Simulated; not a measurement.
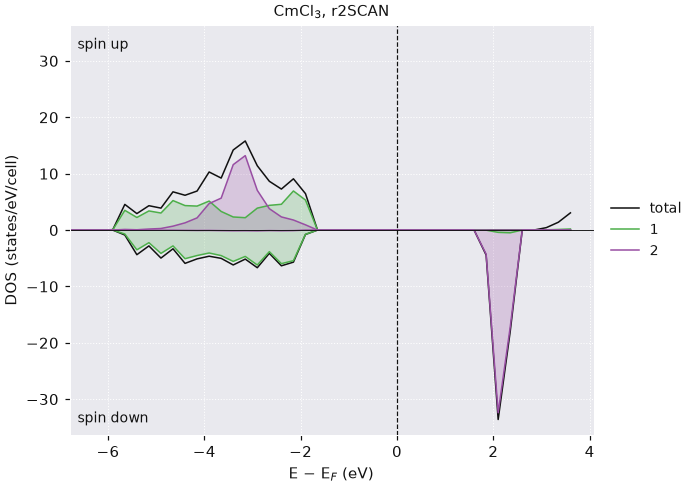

Density of states. Energies are counted from the Fermi level. The partial curves are projected on Löwdin-orthogonalised atomic shells. Spin-down states are drawn negative.

Calculation on CmCl₃, space group P1 (No. 1), 8 atoms in the cell, a distorted cell.

Method: DFT with r2SCAN, PAW plane waves, spin-polarised, 3×3×4 k mesh, Fermi-Dirac smearing of 0.1 eV.

The numbered curves are projections. Which is which? The candidates: Cl 3p, Cm 5f.

1 is Cl 3p; 2 is Cm 5f.

Metal or insulator, going by the density of states?

There is a gap; over the k points computed it is 3.67 eV.

The run may have settled in a state above the lowest, so this need not be the ground state. The atoms aren't at rest in this cell (largest force 0.6 eV/Å), so the relaxed material can differ. Spin-orbit coupling is left out, which matters for Cm.

The run behind this (8 atoms in its input) took 2 min of wall time on one thread (processor not recorded). The program was a development build.
